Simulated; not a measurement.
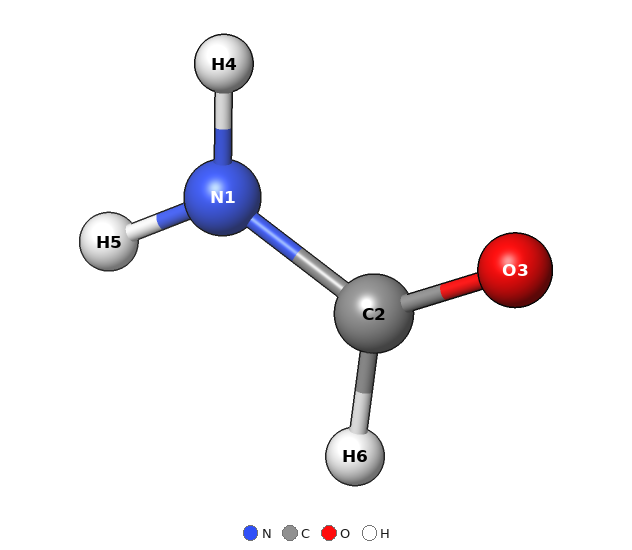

Atoms carry their numbers in the input. Computed geometry: PBE0-D4/def2-TZVP optimisation. No frequency run is at hand to confirm it as a minimum.

Estimate the angles C2–N1–H4, C2–N1–H5, H4–N1–H5, N1–C2–O3, N1–C2–H6, O3–C2–H6.

| angle | degrees |
| --- | --- |
| C2–N1–H4 | 119.3 |
| C2–N1–H5 | 121.3 |
| H4–N1–H5 | 119.4 |
| N1–C2–O3 | 125.0 |
| N1–C2–H6 | 112.3 |
| O3–C2–H6 | 122.7 |

Timing: the PBE0-D4/def2-TZVP relaxation behind this (6 atoms in its input) took 6 s of wall time on 4 threads of Arm Neoverse V1. The host was shared with other jobs. The program was a development build.
